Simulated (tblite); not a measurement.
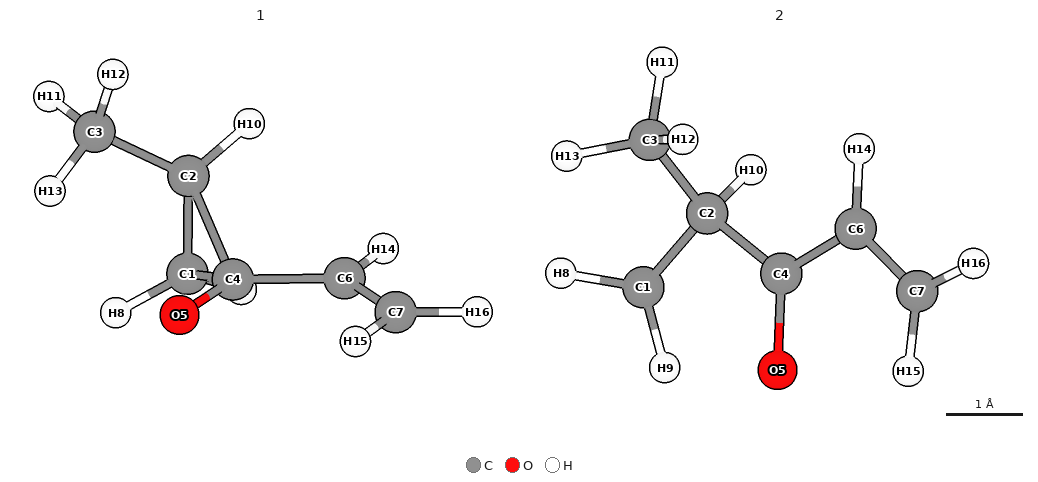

Two geometries of C6H9O (multiplicity 2), drawn at one scale. One is the start of a relaxation, the other its converged end. A ball-and-stick model, seen at a tilt.

All numbers below come from GFN2-xTB geometry optimisation, gas phase in tblite 0.8.0. 

Which one is relaxed?

Structure 1 is the relaxed one. The energy falls by 1.357 eV in 195 geometry steps. The largest move after the best rigid fit is that of H14, 2.13 Å. Largest moves by element: H 2.13 Å, O 1.81 Å, C 0.93 Å. Near-neighbour distances that change, for instance: C1–C4 2.421 → 1.586 Å, C2–C4 1.490 → 1.686 Å, C1–C2 1.511 → 1.453 Å, C3–H11 1.125 → 1.091 Å. Among the angles between lasting bonds that change: C1–C2–C4 107.5° → 60.2°, C1–C2–H10 105.3° → 118.6°, C2–C4–C6 123.5° → 110.6°.

Timing: the GFN2-xTB geometry optimisation behind this (16 atoms in its input) took 1.2 s of wall time on one thread of AMD EPYC 7R43, with a peak memory of 0.18 GiB. The host was shared with other jobs, which can slow a run.
